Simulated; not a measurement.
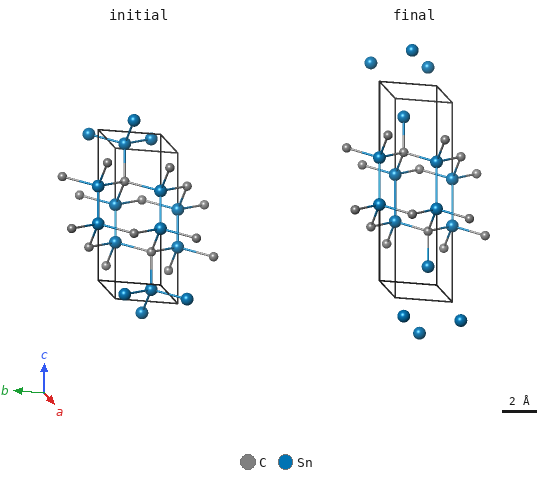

The structure of crystalline Sn₂C (a generated structure, set up in P-3m1) before (left) and after (right) a relaxation, at one scale.

Style: ball-and-stick. Shown: the cell of the calculation, from a free direction.

The calculation used DFT, PBE, plane waves, PAW. Settings: plane-wave cutoff 420 eV; k-point mesh 12 × 12 × 4; occupations fermi dirac; smearing width 0.02 eV; no spin polarisation; cell and atoms relaxed; force threshold 0.005 eV/Å.

**What changed between the two?**

The largest moves relative to the cell, 1.26 Å, are those of Sn atoms. By element the largest moves are Sn 1.26 Å, C 0.35 Å. The volume changes by +11.0 %, with a = b 3.854 → 3.530 Å (−8.4 %), c 9.440 → 12.487 Å (+32.3 %). Among the contacts that change: Sn–Sn 2.360 → 4.098 Å, Sn–Sn 2.360 → 2.944 Å, C–Sn 2.360 → 2.182 Å, C–Sn 2.360 → 2.216 Å. Near contacts open, among them: Sn–Sn (2.36 → 4.10 Å). The space group stays P-3m1 (No. 164). The energy falls by 5.634 eV per cell of the calculation in 17 accepted moves (20 points after the start). The largest force component goes from 7.3 to 0.00037 eV/Å. The pressure goes from 19.63 to 0.00 GPa. At 3 points the geometry stayed and the basis and grid were re-selected for the new cell (energy shift of 0.133 eV per cell of the calculation at most each time). Cost: 55 s on 4 threads of Intel(R) Xeon(R) 6975P-C (Granite Rapids), on a shared host, peak memory 0.69 GiB.
